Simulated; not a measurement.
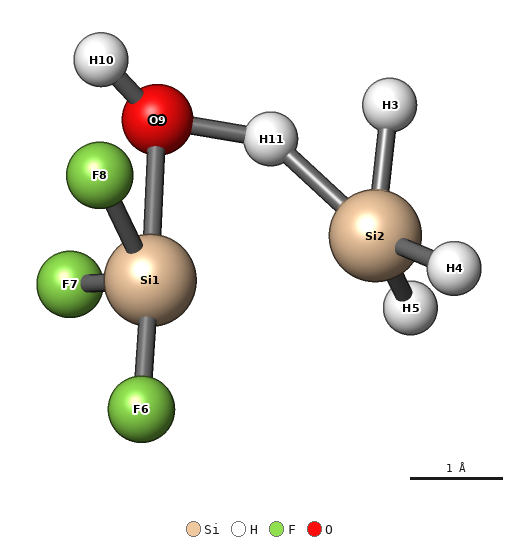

**Figure 1.** The structure as given in the input (ball-and-stick view, seen at a tilt; atoms are numbered from 1 in the order of the input).

## Run report: Si₂H₅OF₃, geometry relaxation (part 1 of 2)

- system: Si₂H₅OF₃
- method: RKS BLYP/def2-SVP

The input holds or restrains some coordinates. It belongs to a series of runs on one base structure; here: pulled along the bonds that form and break, towards end B. Figures and captions count atoms from 1; the log counts them from 0 in places.

Input
```yaml
crystal:
  periodic: [false, false, false]
  atoms:
    - { symbol: Si, position_ang: [0.0, 0.0, 0.0] }
    - { symbol: Si, position_ang: [0.0, 0.0, 2.57] }
    - { symbol: H, position_ang: [-1.3148, -0.4067, 3.0574] }
    - { symbol: H, position_ang: [1.0096, -0.9353, 3.0574] }
    - { symbol: H, position_ang: [0.3052, 1.342, 3.0574] }
    - { symbol: F, position_ang: [1.4994, 0.0, -0.5295] }
    - { symbol: F, position_ang: [-0.7489, 1.2974, -0.5295] }
    - { symbol: F, position_ang: [-0.7489, -1.2974, -0.5295] }
    - { symbol: O, position_ang: [-1.879, 0.006, 0.6243] }
    - { symbol: H, position_ang: [-2.4259, -0.6226, 0.0535] }
    - { symbol: H, position_ang: [-1.3879, 0.0044, 1.7744] }
basis:
  gaussian: { orbitals: def2-SVP }
hamiltonian:
  xc: blyp
relax:
  f_tol: 0.15
  max_steps: 25
  restrain:
    - { distance: [0, 8], at: 1.68, k: 30.0 }
    - { distance: [10, 1], at: 1.46, k: 30.0 }
    - { distance: [0, 1], at: 3.42, k: 30.0 }
    - { distance: [10, 8], at: 2.21, k: 30.0 }
```

Run on 4 threads of Arm Neoverse V1, 24 GiB of memory available, shared host.

Launch command:
```bash
dft run input.yaml --threads 4 --pin off --max-ram 5120MiB --backend cpu --events-out ev --progress --plain --runs-dir out
```

Output
```
The last accepted step is kept in [file] (removed where the run ends without a failure and the disk answers)
Engine: dft, aarch64-unknown-linux-gnu
Functional definition: BLYP
  parameter beta = 0.0042
  parameter a = 0.04918
  parameter b = 0.132
  parameter c = 0.2533
  parameter d = 0.349
  exchange = b88_x(beta = beta)
  correlation = lyp_c(a = a, b = b, c = c, d = d)
1269 factors; their error is unknown
mean field evaluation 1: about -26010.1962 eV, gradient 7.8e1 eV
mean field evaluation 2: about -25890.6862 eV, gradient 2.2e2 eV
mean field evaluation 4: about -26019.9678 eV, gradient 1.6e1 eV
mean field evaluation 8: about -26020.3719 eV, gradient 2.2e-1 eV
mean field evaluation 16: about -26020.2783 eV, gradient 2.1e-3 eV
mean field -26020.27826121 eV, -956.2275889216 hartree, gradient 5.1e-5 eV, S^2 0.000000; 0 other end points of the search recorded, 0 dependent functions left out
the calculation of the forces begins
reference -26020.27859709 eV, -956.2276012646 hartree; 34, 34 occupied and 83, 83 virtual orbitals, 1269 factors
relax step   1: F+E_penalty+E_count = -26020.27826121 eV  Δ(F+E_penalty+E_count) = +0.000e0 eV  max|allowed force component| = 4.019e0 eV/Å  E_restraint = 26.28834343 eV  max|allowed force component, restraints' pulls added| = 2.566e1 eV/Å  Δτ_max = 0.0000 Å  (30 SCF iters, accepted)
  distance Si 0 - O 8 = 1.9800 Å
  distance H 10 - Si 1 = 1.5998 Å
  distance Si 0 - Si 1 = 2.5700 Å
  distance H 10 - O 8 = 1.2506 Å
these checks for a lower state are left out or cut short: starts, cluster_reference, orbital_swaps, neighbouring_geometries, increment
1269 factors; their error is unknown
mean field -26019.48099573 eV, -956.1982899554 hartree, gradient 1.6e-5 eV, S^2 0.000000; 0 other end points of the search recorded, 0 dependent functions left out
[... from here on the field's lines of each further geometry are left out, up to the last ...]
relax step   2: F+E_penalty+E_count = -26019.48099573 eV  Δ(F+E_penalty+E_count) = +7.973e-1 eV  max|allowed force component| = 3.996e0 eV/Å  E_restraint = 11.74181347 eV  max|allowed force component, restraints' pulls added| = 1.718e1 eV/Å  Δτ_max = 0.1949 Å  (37 SCF iters, accepted)
relax step   3: F+E_penalty+E_count = -26019.27657010 eV  Δ(F+E_penalty+E_count) = +2.044e-1 eV  max|allowed force component| = 3.422e0 eV/Å  E_restraint = 2.90755258 eV  max|allowed force component, restraints' pulls added| = 7.233e0 eV/Å  Δτ_max = 0.1949 Å  (37 SCF iters, accepted)
relax step   4: F+E_penalty+E_count = -26020.89012087 eV  Δ(F+E_penalty+E_count) = -1.614e0 eV  max|allowed force component| = 2.777e0 eV/Å  E_restraint = 0.05042094 eV  max|allowed force component, restraints' pulls added| = 2.029e0 eV/Å  Δτ_max = 0.1974 Å  (37 SCF iters, accepted)
relax step   5: F+E_penalty+E_count = -26022.33837590 eV  Δ(F+E_penalty+E_count) = -1.448e0 eV  max|allowed force component| = 2.200e0 eV/Å  E_restraint = 0.03404768 eV  max|allowed force component, restraints' pulls added| = 2.078e0 eV/Å  Δτ_max = 0.1951 Å  (34 SCF iters, accepted)
relax step   6: F+E_penalty+E_count = -26023.30897152 eV  Δ(F+E_penalty+E_count) = -9.706e-1 eV  max|allowed force component| = 1.664e0 eV/Å  E_restraint = 0.01100523 eV  max|allowed force component, restraints' pulls added| = 1.389e0 eV/Å  Δτ_max = 0.1910 Å  (30 SCF iters, accepted)
relax step   7: F+E_penalty+E_count = -26024.00089710 eV  Δ(F+E_penalty+E_count) = -6.919e-1 eV  max|allowed force component| = 1.083e0 eV/Å  E_restraint = 0.01144180 eV  max|allowed force component, restraints' pulls added| = 1.021e0 eV/Å  Δτ_max = 0.1949 Å  (29 SCF iters, accepted)
relax step   8: F+E_penalty+E_count = -26024.42944551 eV  Δ(F+E_penalty+E_count) = -4.285e-1 eV  max|allowed force component| = 1.253e0 eV/Å  E_restraint = 0.00863873 eV  max|allowed force component, restraints' pulls added| = 8.754e-1 eV/Å  Δτ_max = 0.1999 Å  (35 SCF iters, accepted)
relax step   9: F+E_penalty+E_count = -26024.74612148 eV  Δ(F+E_penalty+E_count) = -3.167e-1 eV  max|allowed force component| = 1.274e0 eV/Å  E_restraint = 0.01212896 eV  max|allowed force component, restraints' pulls added| = 7.779e-1 eV/Å  Δτ_max = 0.1999 Å  (34 SCF iters, accepted)
relax step  10: F+E_penalty+E_count = -26024.96923337 eV  Δ(F+E_penalty+E_count) = -2.231e-1 eV  max|allowed force component| = 1.065e0 eV/Å  E_restraint = 0.02525794 eV  max|allowed force component, restraints' pulls added| = 7.208e-1 eV/Å  Δτ_max = 0.1948 Å  (35 SCF iters, accepted)
relax step  11: F+E_penalty+E_count = -26025.13020626 eV  Δ(F+E_penalty+E_count) = -1.610e-1 eV  max|allowed force component| = 1.129e0 eV/Å  E_restraint = 0.02546023 eV  max|allowed force component, restraints' pulls added| = 3.859e-1 eV/Å  Δτ_max = 0.1999 Å  (34 SCF iters, accepted)
relax step  12: F+E_penalty+E_count = -26025.19787563 eV  Δ(F+E_penalty+E_count) = -6.767e-2 eV  max|allowed force component| = 1.004e0 eV/Å  E_restraint = 0.02143024 eV  max|allowed force component, restraints' pulls added| = 1.674e-1 eV/Å  Δτ_max = 0.2000 Å  (32 SCF iters, accepted)
relax step  13: F+E_penalty+E_count = -26025.23001497 eV  Δ(F+E_penalty+E_count) = -3.214e-2 eV  max|allowed force component| = 9.790e-1 eV/Å  E_restraint = 0.02042164 eV  max|allowed force component, restraints' pulls added| = 1.180e-1 eV/Å  Δτ_max = 0.2000 Å  (35 SCF iters, accepted)
relax step  14: F+E_penalty+E_count = -26025.23570208 eV  Δ(F+E_penalty+E_count) = -5.687e-3 eV  max|allowed force component| = 8.810e-1 eV/Å  E_restraint = 0.01519569 eV  max|allowed force component, restraints' pulls added| = 4.390e-1 eV/Å  Δτ_max = 0.1986 Å  (34 SCF iters, accepted)
relax step  15: F+E_penalty+E_count = -26025.26538911 eV  Δ(F+E_penalty+E_count) = -2.969e-2 eV  max|allowed force component| = 8.293e-1 eV/Å  E_restraint = 0.01960498 eV  max|allowed force component, restraints' pulls added| = 3.600e-1 eV/Å  Δτ_max = 0.1989 Å  (34 SCF iters, accepted)
relax step  16: F+E_penalty+E_count = -26025.27475420 eV  Δ(F+E_penalty+E_count) = -9.365e-3 eV  max|allowed force component| = 8.960e-1 eV/Å  E_restraint = 0.01733024 eV  max|allowed force component, restraints' pulls added| = 2.111e-1 eV/Å  Δτ_max = 0.1209 Å  (27 SCF iters, accepted)
relax step  17: F+E_penalty+E_count = -26025.29287157 eV  Δ(F+E_penalty+E_count) = -1.812e-2 eV  max|allowed force component| = 6.009e-1 eV/Å  E_restraint = 0.06983813 eV  max|allowed force component, restraints' pulls added| = 1.542e0 eV/Å  Δτ_max = 0.1951 Å  (35 SCF iters, rejected (line search))
relax step  18: F+E_penalty+E_count = -26025.28746986 eV  Δ(F+E_penalty+E_count) = -1.272e-2 eV  max|allowed force component| = 7.832e-1 eV/Å  E_restraint = 0.01846199 eV  max|allowed force component, restraints' pulls added| = 6.042e-2 eV/Å  Δτ_max = 0.0974 Å  (27 SCF iters, accepted)
relax step  19: F+E_penalty+E_count = -26025.29775175 eV  Δ(F+E_penalty+E_count) = -1.028e-2 eV  max|allowed force component| = 8.094e-1 eV/Å  E_restraint = 0.02549100 eV  max|allowed force component, restraints' pulls added| = 2.669e-1 eV/Å  Δτ_max = 0.0971 Å  (29 SCF iters, accepted)
the calculation of the forces begins
reference -26025.29761586 eV, -956.4120468024 hartree; 34, 34 occupied and 83, 83 virtual orbitals, 1269 factors
relax step  20: F+E_penalty+E_count = -26025.29726669 eV  Δ(F+E_penalty+E_count) = +4.851e-4 eV  max|allowed force component| = 7.363e-1 eV/Å  E_restraint = 0.02183003 eV  max|allowed force component, restraints' pulls added| = 1.488e-1 eV/Å  Δτ_max = 0.0571 Å  (29 SCF iters, accepted)
```

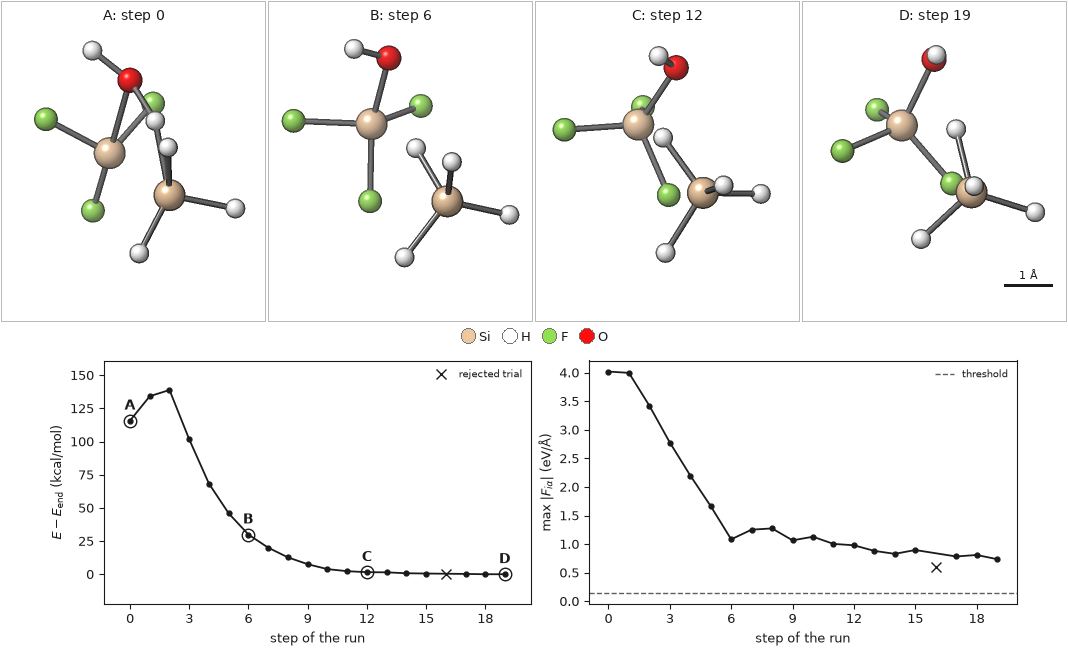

**Figure 2.** Frames of the restrained relaxation (ball-and-stick view, seen at a tilt) above the curves, on which the letters mark them (the first geometry is step 0 here and step 1 in the log).

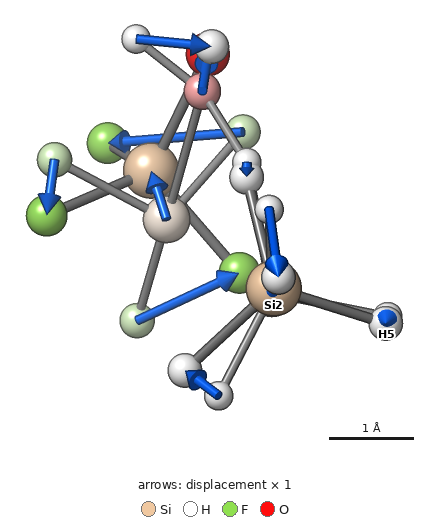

**Figure 3.** Start (faint) and end (solid) with the displacements as blue arrows, at true length (ball-and-stick view, seen at a tilt). The two geometries are laid on each other by the best rigid fit. The atom that moves furthest after the best rigid fit is F7 (1.90 Å). By element the largest moves are F 1.90 Å, H 1.21 Å, O 0.95 Å, Si 0.66 Å. Distances before and after: O9–H11 1.251 → 2.232 Å, Si1–O9 1.980 → 1.661 Å, Si2–H11 1.600 → 1.479 Å, Si2–H3 1.460 → 1.503 Å. Among the angles that change: F6–Si1–O9 178.9° → 113.5°, H3–Si2–H11 52.1° → 107.9°, F8–Si1–O9 70.1° → 113.5°. The energy falls by 115.7 kcal/mol in 19 geometry steps. Largest force component: 4 eV/Å at the start, 0.74 eV/Å at the end. The line search rejected the trial step at point 16 (counted from 0) and went back. (Atoms are counted from 1 in the order of the input.)

```
  distance Si 0 - O 8 = 1.6611 Å
  distance H 10 - Si 1 = 1.4785 Å
  distance Si 0 - Si 1 = 3.4362 Å
  distance H 10 - O 8 = 2.2322 Å
1269 factors; their error is unknown
mean field -26025.29726669 eV, -956.4120339710 hartree, gradient 1.4e-5 eV, S^2 0.000000; 1 other end points of the search recorded, 0 dependent functions left out
the calculation of the forces begins
reference -26025.29761586 eV, -956.4120468024 hartree; 34, 34 occupied and 83, 83 virtual orbitals, 1269 factors
Total energy: -26025.29761586 eV, -956.4120468024 hartree
Atom 0 at    -0.427892     0.133724    -0.489688 Å, force    -0.591024     0.167984    -0.274444 eV/Å
Atom 1 at    -0.229349    -0.257861     2.918362 Å, force     0.329232    -0.058246     0.736306 eV/Å
Atom 2 at    -0.843446    -1.029990     4.051633 Å, force     0.015612     0.018994    -0.025700 eV/Å
Atom 3 at     0.969730    -0.991580     2.408653 Å, force    -0.035649     0.020758     0.033049 eV/Å
Atom 4 at     0.130327     1.122357     3.380671 Å, force    -0.011775    -0.076249    -0.004943 eV/Å
Atom 5 at     0.604394     1.026047     0.391361 Å, force    -0.035908    -0.025290    -0.082576 eV/Å
Atom 6 at    -0.176040     0.542859    -2.027769 Å, force     0.007005    -0.011156     0.031481 eV/Å
Atom 7 at    -0.020866    -1.420653    -0.294450 Å, force    -0.028835     0.074413    -0.029050 eV/Å
Atom 8 at    -2.025087     0.447517    -0.158371 Å, force     0.433584    -0.041265    -0.570129 eV/Å
Atom 9 at    -2.431280    -0.042848     0.578454 Å, force     0.021142     0.028040    -0.042248 eV/Å
Atom 10 at    -1.241690    -0.141773     1.847043 Å, force    -0.103386    -0.097984     0.228254 eV/Å
Dipole moment:    -0.238391    -0.133604     0.326848 e Å
```

Trajectory as extended XYZ (Å, eV, eV/Å), 20 frames, from step=1 to step=20
```
11
Properties=species:S:1:pos:R:3:forces:R:3 step=1 energy=-26020.27826
Si    0.0000    0.0000    0.0000   -2.2754   0.7248   3.1899
Si    0.0000    0.0000    2.5700    3.7214   0.5206  -0.5065
H    -1.3148   -0.4067    3.0574   -0.8382  -0.1857   0.6368
H     1.0096   -0.9353    3.0574    0.2712  -0.6171   0.3737
H     0.3052    1.3420    3.0574    0.0085   0.6125   0.4178
F     1.4994    0.0000   -0.5295    1.1409  -0.0817  -0.5329
F    -0.7489    1.2974   -0.5295    2.0041   3.2466  -2.6530
F    -0.7489   -1.2974   -0.5295    1.8370  -3.7929  -2.8616
O    -1.8790    0.0060    0.6243   -2.1588   0.5134   3.6516
H    -2.4259   -0.6226    0.0535    0.3081   0.3300   1.6978
H    -1.3879    0.0044    1.7744   -4.0188  -1.2704  -3.4136
11
Properties=species:S:1:pos:R:3:forces:R:3 step=2 energy=-26019.48100
Si   -0.0662    0.0044   -0.1318   -2.5301   0.3470   3.6234
Si    0.0110    0.0052    2.7645    2.3744   0.6493  -1.6697
H    -1.3386   -0.4132    3.0803   -1.2602  -0.3342   1.2818
H     1.0270   -0.9565    3.0767    0.5115  -0.9655   0.4381
H     0.3100    1.3694    3.0777    0.0700   1.0372   0.7386
F     1.4934   -0.0009   -0.5381    0.2913  -0.0682  -0.2495
F    -0.7390    1.3556   -0.6015    2.1429   3.3845  -2.7018
F    -0.7411   -1.3548   -0.5980    1.9837  -3.5827  -2.7712
O    -1.8828    0.0266    0.4934   -1.5540   0.4638   3.9959
H    -2.4405   -0.6382    0.0467   -0.2415  -0.2711   0.4328
H    -1.3243   -0.0098    1.9361   -1.7882  -0.6601  -3.1185
11
Properties=species:S:1:pos:R:3:forces:R:3 step=3 energy=-26019.27657
Si   -0.1634    0.0081   -0.2339   -2.6010   0.0167   2.4143
Si    0.0318    0.0162    2.9132    1.3823   0.4464  -0.7594
H    -1.3601   -0.4190    3.1178   -1.0954  -0.3274   1.7677
H     1.0408   -0.9802    3.0845    0.4949  -1.0015   0.1423
H     0.3128    1.3976    3.0968    0.1061   1.1831   0.6753
F     1.4625   -0.0030   -0.5242   -1.0101  -0.0382   0.2932
F    -0.7076    1.4271   -0.6659    2.5034   3.4219  -2.3447
F    -0.7141   -1.4244   -0.6593    2.1143  -3.2316  -2.3396
O    -1.8968    0.0558    0.3357   -1.1527   0.6634   3.0927
H    -2.4564   -0.6598    0.0302   -0.2915  -0.8780  -0.0980
H    -1.2406   -0.0307    2.1108   -0.4503  -0.2548  -2.8438
```

Cost: the BLYP/def2-SVP relaxation behind this (11 atoms in its input) needed 28 s on 4 threads of Arm Neoverse V1. The machine was shared with other jobs. The program was a development build.
